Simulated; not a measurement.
# CH7BClPSi: what the fields show

Input

```
crystal:
  periodic: [false, false, false]
  atoms:
    - { symbol: B, position_ang: [-1.1174, -1.3456, -0.087] }
    - { symbol: C, position_ang: [-0.9695, 0.1381, 0.4565] }
    - { symbol: Si, position_ang: [0.332, 1.0579, -0.522] }
    - { symbol: P, position_ang: [2.331, 0.196, -0.1402] }
    - { symbol: Cl, position_ang: [0.3312, 3.0683, 0.061] }
    - { symbol: H, position_ang: [-0.8994, -2.2618, 0.626] }
    - { symbol: H, position_ang: [-1.4459, -1.5388, -1.2055] }
    - { symbol: H, position_ang: [-1.942, 0.6618, 0.3539] }
    - { symbol: H, position_ang: [-0.6767, 0.1172, 1.5265] }
    - { symbol: H, position_ang: [0.0244, 0.9725, -1.9576] }
    - { symbol: H, position_ang: [2.1204, 0.1033, 1.2941] }
    - { symbol: H, position_ang: [1.9118, -1.1689, -0.4056] }
basis:
  gaussian:
    orbitals: def2-SVP
hamiltonian:
  xc: lda
output:
  orbitals: {}
  forces: true
```

Run with:

```sh
python ch7bclpsi_methods.py
```

Not at a stationary point (largest force 2.0 eV/Å).

Computed with SCF LDA, Gaussian basis.

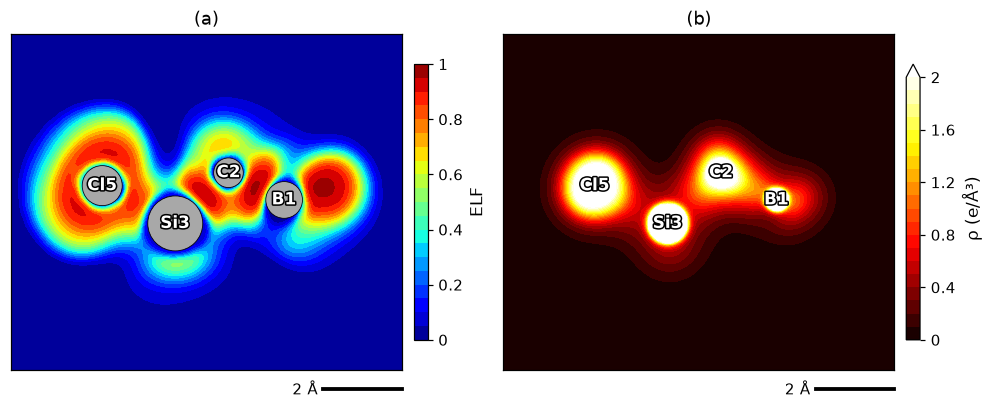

Figure 1. (a) ELF; (b) electron density on the plane of atoms C2, Si3 and Cl5. Grey discs cover the atomic cores in the ELF map.

Question: Read the bonding off the picture.

Answer:
- The plane passes through B, C, Si and Cl nuclei.
- C–B (1.59 Å): the density is about 1.3 e/Å³ at the midpoint; the ELF peaks at about 0.95 between the atoms: localised, covalent bonding.
- C–Si (1.87 Å): ρ is about 0.91 e/Å³ halfway; the ELF peaks at about 0.95 between the atoms (a covalent bond).
- Si–Cl (2.09 Å): the density is about 0.79 e/Å³ at the midpoint; the ELF peaks at about 0.85 between the atoms; a shared but strongly polarised pair.
- The ELF also peaks beside Cl5, away from the bonds: lone-pair regions.

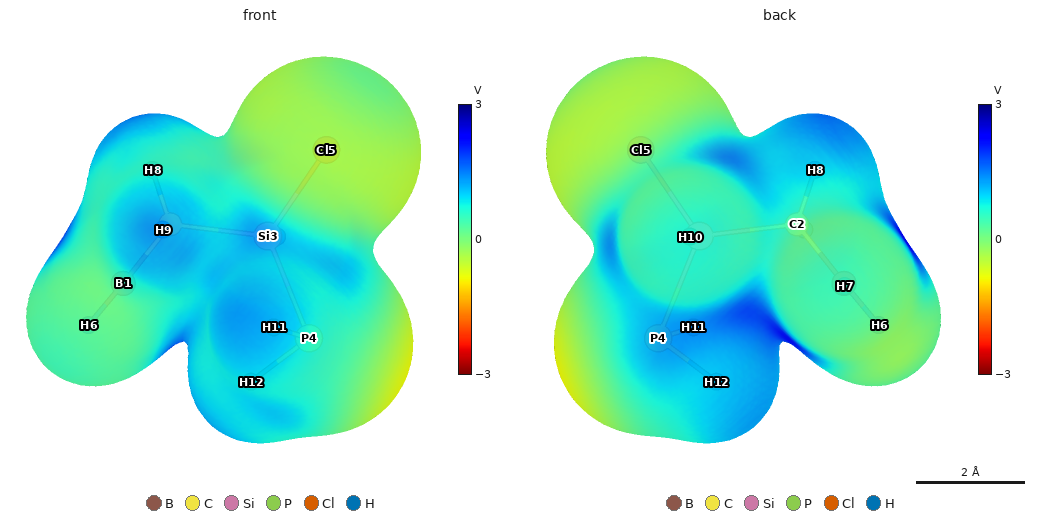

Figure 2. The electrostatic potential painted on the density surface at 0.004 e/bohr³, seen from the front and from behind; the colour scale runs from red (negative) to blue (positive).

Question: Where is the surface potential most negative and most positive?

Answer: The most negative region (about −0.8 V) lies over P4, the most positive (about +2.2 V) over B1. Cl5 shows a σ-hole: about +0.2 V at the tip opposite its bond, against about −0.4 V on its flanks.

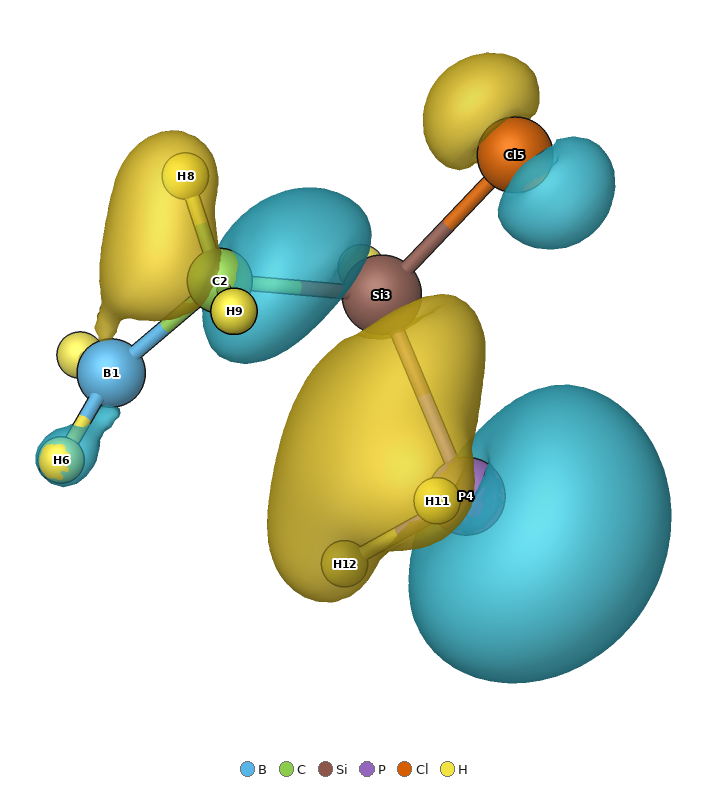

Figure 3. The HOMO at ±0.08 Å⁻³ᐟ² (yellow and cyan are the two phases), seen at a tilt.

Question: Where does this orbital lie, and at what energy?

Answer: Its weight (Hirshfeld) is mainly on P4 (about 65 %), Si3 (about 10 %) and C2 (about 5 %). Its energy is −6.53 eV.

Cost: the run behind this (12 atoms in its input) needed 4.6 s on one thread of Arm Neoverse N1. The host was shared, and the program was a development build.
